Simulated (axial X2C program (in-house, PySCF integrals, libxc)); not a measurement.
Run report: TcF⁻, relativistic diatomic calculation

- system: TcF⁻, single determinant with M_S = 5/2 and |Λ| = 0.
- method: HF, spin-free X2C-1e, Tc dyall-acv3z, F dyall-av3z (cores contracted) (axial X2C program (in-house, PySCF integrals, libxc))

**The input**
```
{"zs": [43, 9], "q": -1, "bas": ["dyall-acv3z", "dyall-av3z"], "levels": ["PBE0", "HF", "PBEsol"], "cc": true, "r0": 1.92, "thr": -2.0, "nmax": 90, "npts": 10, "nst": 2, "ntry": 6}
```

The line is the task of a batch: nuclear charges, charge, bases, the levels to run, a first guess of the distance and further settings. This report covers HF without spin-orbit coupling. The log is that of the reference distance 2.021 Å.

Hardware: 1 thread of Arm Neoverse V1, 24 GiB of memory available, shared host.

The run was one of a batch that the task file lists, launched with:
```bash
python <driver script> task.json out
```

**Output**
```
spin-free X2C-1e  HF
basis functions 213  fitting functions 998  grid points 5079
iter        total energy     max residual
   1      -4382.694388053     4.30e-01
   2      -4382.729292560     1.25e-02
   3      -4382.734208340     6.18e-02
   4      -4382.736434678     2.44e-02
   5      -4382.737572196     9.82e-03
   6      -4382.738048102     1.33e-02
   7      -4382.738319266     5.91e-03
   8      -4382.738433723     1.46e-03
   9      -4382.738473435     2.41e-03
  10      -4382.738483577     9.59e-04
  11      -4382.738487497     2.98e-04
  12      -4382.738489269     5.57e-04
  13      -4382.738489690     2.23e-04
  14      -4382.738489748     1.74e-05
  15      -4382.738489759     3.41e-05
  16      -4382.738489764     2.60e-05
  17      -4382.738489765     4.83e-06
  18      -4382.738489766     3.21e-06
  19      -4382.738489766     2.37e-06
converged
one-electron -6257.21886592  Coulomb 1910.96081670  exact exchange -137.81224689  xc functional 0.00000000  nuclear repulsion 101.33180635
correlated 15  virtual 297  natural virtual 90  E(MP2) -0.417410739  MP2 remainder -0.039230524
iter   CCSD correlation   residual
   1     -0.374289356   1.75e-01
   2     -0.386442029   9.49e-02
   3     -0.392269968   6.06e-02
   4     -0.392310300   2.48e-02
   5     -0.392496942   1.23e-02
   6     -0.392740912   5.63e-03
   7     -0.392789985   2.87e-03
   8     -0.392787817   1.13e-03
   9     -0.392795322   4.76e-04
  10     -0.392791745   2.21e-04
  11     -0.392794011   9.87e-05
  12     -0.392792981   5.09e-05
  13     -0.392792671   2.33e-05
  14     -0.392792145   1.09e-05
  15     -0.392792025   6.04e-06
  16     -0.392791923   3.36e-06
  17     -0.392791913   1.90e-06
(T) -0.012599337660512293  T1 0.0814  D1 0.2989  max T2 0.119
```

**The points of the curve**

```tsv
R (Å)	E (hartree)	dipole (D; origin at the first atom, positive when the second is positive)	highest filled (eV)	lowest empty (eV)
1.900	−4382.731332	1.19	−0.13	2.03
1.960	−4382.736288	0.94	−0.17	2.04
2.021	−4382.738490	0.59	−0.23	2.04
2.092	−4382.738547	0.09	−0.29	2.05
2.163	−4382.736714	−0.47	−0.37	2.06
```

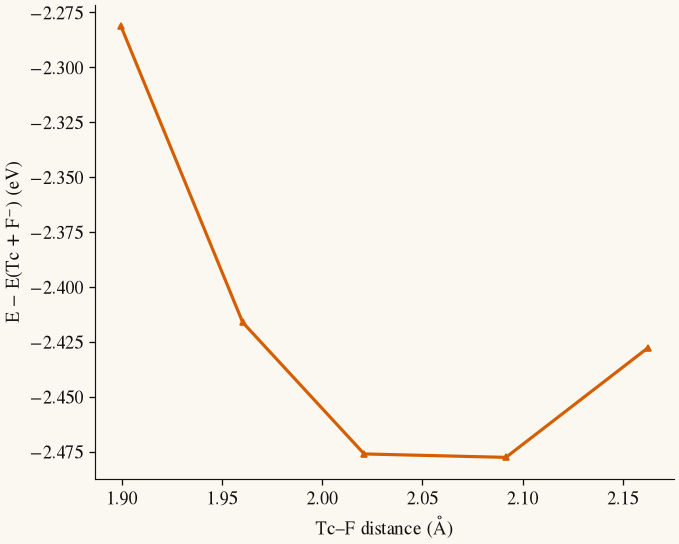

Energy at 5 bond lengths, for one set of occupations held fixed; the line joins the points. A polynomial of degree 3 through 5 points gives rₑ = 2.057 Å, ωₑ = 458.1 cm⁻¹ and Bₑ = 0.2500 cm⁻¹. The minimum lies 2.48 eV below Tc + F⁻, each computed as one determinant at the same level.

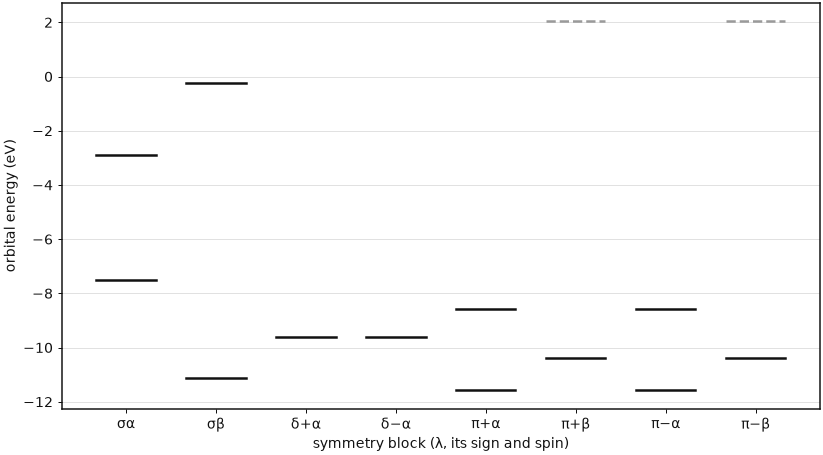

Orbital energies near the frontier at 2.02 Å, filled (solid) and empty (dashed); a label such as π−α means λ = −1 and α spin. The highest filled orbital (σβ; 85 % Tc s, 5 % Tc p) lies at −0.23 eV, the lowest empty one (π+β; 100 % Tc p) at 2.04 eV.

**Summary**

| quantity | value |
| --- | --- |
| outcome | converged |
| bond length rₑ | 2.057 Å |
| ωₑ | 458.1 cm⁻¹ |
| energy at the minimum | −4382.73880 hartree |
| depth below the fragments | 2.48 eV |
| largest ⟨S²⟩ along the curve | 9.14 |
| wall time | 6 s |
| peak memory | 1 GiB |

**Notes**

Hartree–Fock lacks correlation, so it usually binds too weakly. Limits: 5 of the 10 points asked for were kept.
